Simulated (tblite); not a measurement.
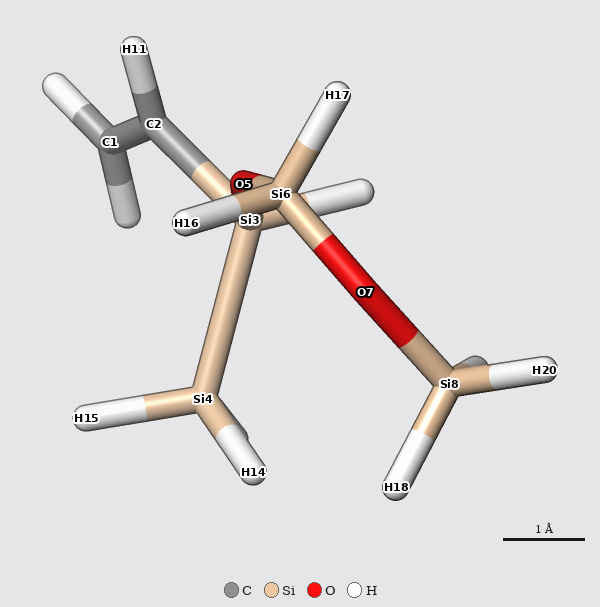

Figure 1. The structure as given in the input (stick view, seen at a tilt; atoms are numbered from 1 in the order of the input).

## C2H12O2Si4: frequency calculation

- system: C2H12O2Si4
- method: GFN2-xTB harmonic vibrations, gas phase (tblite 0.8.0)

It belongs to a series of runs on one base structure; here: constitutional isomer.

**The input**
```
{"job": {"kind": "ir", "xc": "GFN2-xTB", "basis": "xTB"}, "charge": 0, "multiplicity": 1}
C     -3.464293     1.439993    -0.384894
C     -2.211110     1.695701    -0.044009
Si    -0.748254     0.590642    -0.498763
Si    -1.207984    -1.662846    -0.333380
O      0.401670     1.012097     0.584708
Si     1.891476     0.909737     1.187862
O      2.738641    -0.225946     0.408854
Si     3.069854    -1.286849    -0.764594
H     -3.722917     0.559914    -0.953001
H     -4.288676     2.085492    -0.121158
H     -2.007834     2.590895     0.533425
H     -0.237096     1.034446    -1.811808
H     -1.969306    -2.121856    -1.505126
H     -0.028326    -2.533599    -0.256583
H     -2.043252    -2.010557     0.826957
H      1.761693     0.459245     2.564513
H      2.551315     2.183571     0.943688
H      2.882537    -2.613973    -0.180310
H      2.163780    -1.067429    -1.894405
H      4.462933    -1.027999    -1.124405
```

The first line tells a small driver script what to run in tblite; the rest is the geometry in Å.

Machine: 1 CPU thread, shared host.

Launched with:
```bash
OMP_NUM_THREADS=1 python <driver script> task.json out
```

**The program's output**
```
mode    cm-1     km/mol
  1     -13.4      0.01
  2      22.4      0.52
  3      24.1      0.41
  4      40.7      0.30
  5      56.6      2.25
  6      60.4      1.69
  7      79.5      1.41
  8      93.1      0.05
  9      99.7      0.48
 10     155.1      9.00
 11     173.7      7.99
 12     294.1     31.27
 13     312.4      8.00
 14     425.4     19.57
 15     433.6     38.57
 16     447.8     26.15
 17     493.0      1.18
 18     550.8     11.20
 19     565.5     66.51
 20     598.2      2.70
 21     605.8    109.78
 22     608.3      5.33
 23     616.7     29.00
 24     639.6    374.28
 25     684.2    230.89
 26     718.7    213.81
 27     768.4    143.48
 28     772.4    239.15
 29     778.8    184.36
 30     784.1    511.31
 31     801.4    499.80
 32     811.0    114.23
 33     819.3     62.50
 34     829.8    256.00
 35     917.4     12.49
 36    1002.9     13.67
 37    1027.4     14.09
 38    1061.3    740.15
 39    1116.9    513.05
 40    1260.2      5.88
 41    1422.8      1.92
 42    1667.3     10.38
 43    2101.8    246.55
 44    2191.1    387.59
 45    2197.2    321.14
 46    2216.7    269.26
 47    2232.1    405.56
 48    2257.4    304.92
 49    2272.4    119.89
 50    2309.3    452.39
 51    2332.0    164.65
 52    3020.1     33.25
 53    3070.6     39.68
 54    3091.2     59.96
```

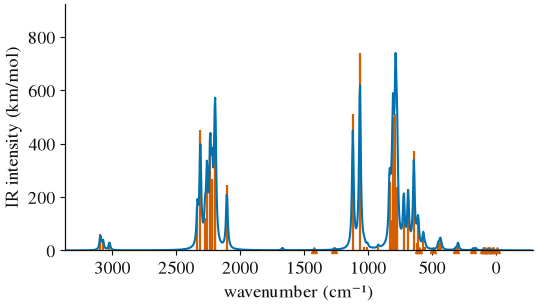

Figure 2. Harmonic infrared spectrum, unscaled: sticks (degenerate modes added up, dark ones marked on the axis) with a Lorentzian envelope of 16 cm⁻¹ full width, scaled to the tallest stick; imaginary modes are drawn at negative wavenumbers. 54 modes from 13i to 3091 cm⁻¹, 1 imaginary beyond 8i (13i cm⁻¹): not a clean minimum; so soft a mode can be a shallow saddle, an incomplete relaxation or noise of the force constants. The strongest line is at 1061 cm⁻¹ (740 km/mol).

**Key numbers**

```json
{"quantity": "outcome", "value": "converged"}
{"quantity": "total energy", "value": "−697.3912 eV"}
{"quantity": "zero-point energy", "value": "77.1000 kcal/mol"}
{"quantity": "wall time", "value": "1.1 s"}
{"quantity": "peak memory", "value": "0.18 GiB"}
```

Hardware used: one thread of Arm Neoverse V2. The machine was shared with other jobs.
